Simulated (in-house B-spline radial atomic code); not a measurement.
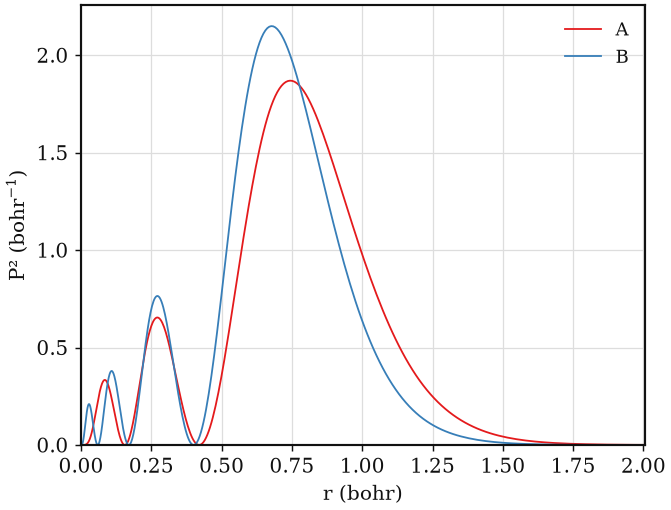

System: the U²²⁺ ion, configuration [Xe] 4f14 5d2 (high spin). Theory: scalar-relativistic (spin-free one-electron X2C) LDA (Slater, VWN5), spin-polarised, spherical fractional occupations, Fermi nucleus, basis-set limit (computed with an in-house B-spline radial code). Radial functions and radii carry no picture-change correction.

The plot shows the radial probability densities P² of 5d up and 5p up.

Which curve belongs to which orbital?

Answer. A is 5d up; B is 5p up. 5p up: outer maximum at 0.678 bohr, ⟨r⟩ = 0.699 bohr, 3 nodes, eigenvalue −662.0 eV; 5d up: outer maximum at 0.744 bohr, ⟨r⟩ = 0.771 bohr, 2 nodes, eigenvalue −537.8 eV.

Run time: the calculation behind this needed 0.51 s of wall time on one thread (processor not recorded).
